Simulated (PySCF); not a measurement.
**C₆H₈N (doublet): density, localisation and related maps**

```xyz
15

C     3.0805   -0.9465    0.5639
C     1.9386   -0.6177   -0.0774
C     0.9197   -0.3379   -0.6934
C    -0.3255    0.0518   -1.3113
C    -1.1805    0.7643   -0.2813
C    -1.7162   -0.1065    0.8187
N    -1.3534    1.9987   -0.4278
H     3.1595   -1.8683    1.1120
H     3.9292   -0.2869    0.5431
H    -0.8540   -0.8339   -1.6783
H    -0.1355    0.7377   -2.1398
H    -2.4685   -0.7835    0.4131
H    -0.9126   -0.7081    1.2401
H    -2.1729    0.4901    1.6068
H    -1.9130    2.4548    0.2898
```

Geometry: GFN2-xTB.

All numbers below come from PySCF 2.14.0, density-fitted response routines, UKS B3LYP, pcH-1 on C H N, non-relativistic, mean-field spin-orbit, GIAO.

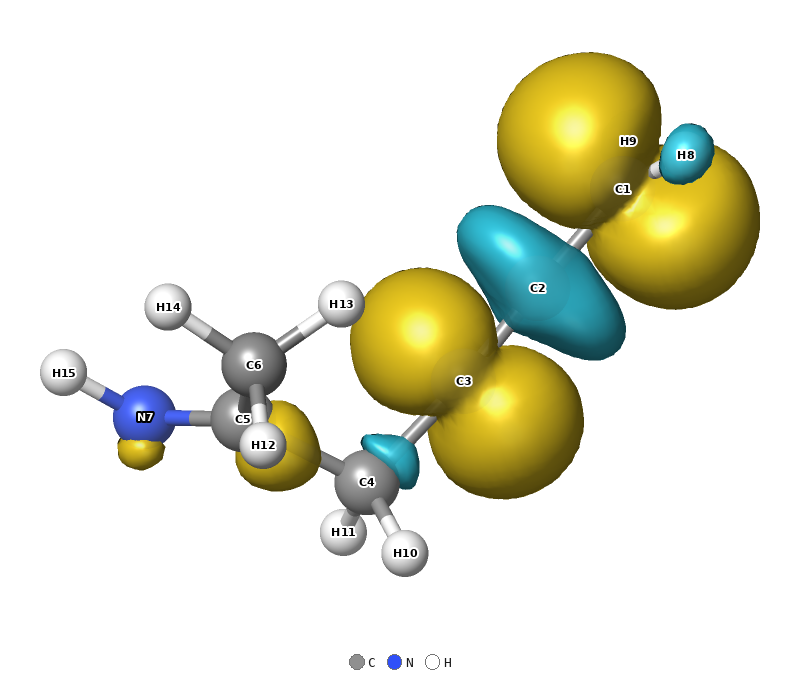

Figure 1. Isosurfaces of the spin density (α minus β) at +0.02 (yellow) and −0.02 e/Å³ (cyan), seen at an oblique angle.

> Describe the spin distribution.

The unpaired spin (1 electron) lies mostly on C1 (about 0.5) and C3 (about 0.3), in electrons by Hirshfeld's partition.

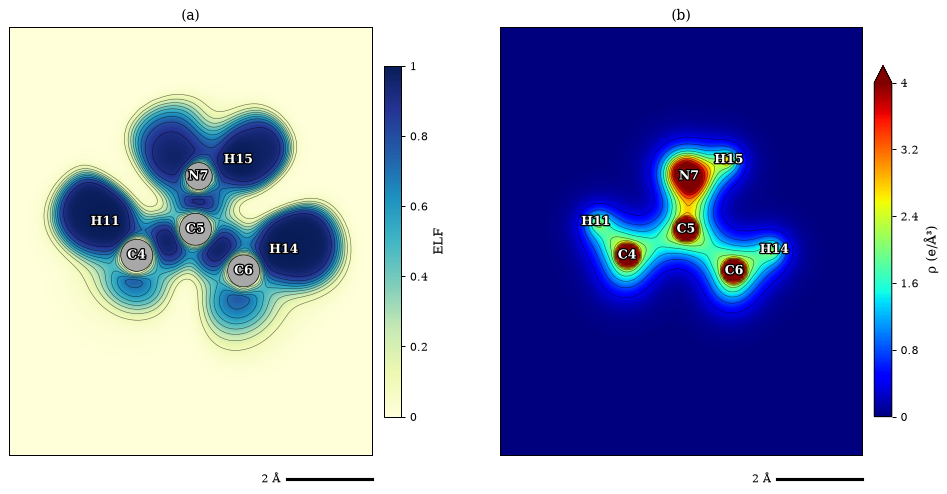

Figure 2. (a) electron localisation function; (b) electron density on the plane of atoms C5, N7 and H15. Grey discs cover the atomic cores in the ELF map.

> What do the fields say about this system?

The plane passes through C, N and H nuclei. C–N (1.26 Å): the density is about 2.9 e/Å³ at the midpoint; the ELF peaks at about 0.90 between the atoms (a multiple bond). N–H (1.02 Å): ρ is about 2.8 e/Å³ halfway; the ELF climbs to about 1 towards the hydrogen, as it does in any bond to H: an ordinary covalent bond to hydrogen. C–H (1.09 Å): the density is about 2 e/Å³ at the midpoint; the ELF climbs to about 1 towards the hydrogen; an ordinary covalent bond to hydrogen. The ELF also peaks beside N7, away from the bonds: non-bonding electrons, paired or unpaired.

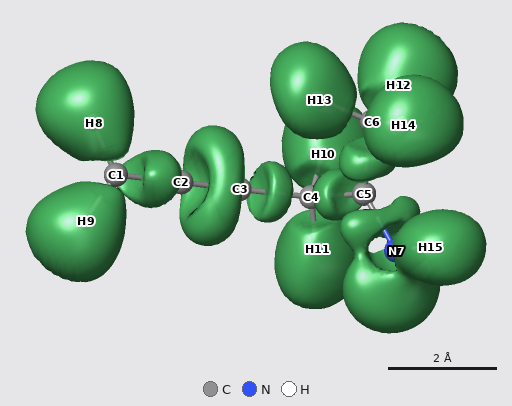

Figure 3. Isosurface of the ELF at 0.75 (green), seen at an oblique angle. Only the valence region is drawn (cores and ρ < 0.01 e/Å³ removed).

> Identify the bonds, lone pairs and shells in this picture.

The surface consists of five regions between bonded C–C atoms (shared pairs), seven regions around hydrogen nuclei and one joined region spread over several atoms (H, N), in which their bonds and any lone pairs are merged. Along the contacts the grid gives the following. C–C (1.22 Å): the ELF peaks at about 0.85 between the atoms: a multiple bond.

Cost: the PySCF run behind this (15 atoms in its input) needed 52 s of wall time on one thread of Arm Neoverse V1, with a peak memory of 1 GiB. The host was shared with other jobs.
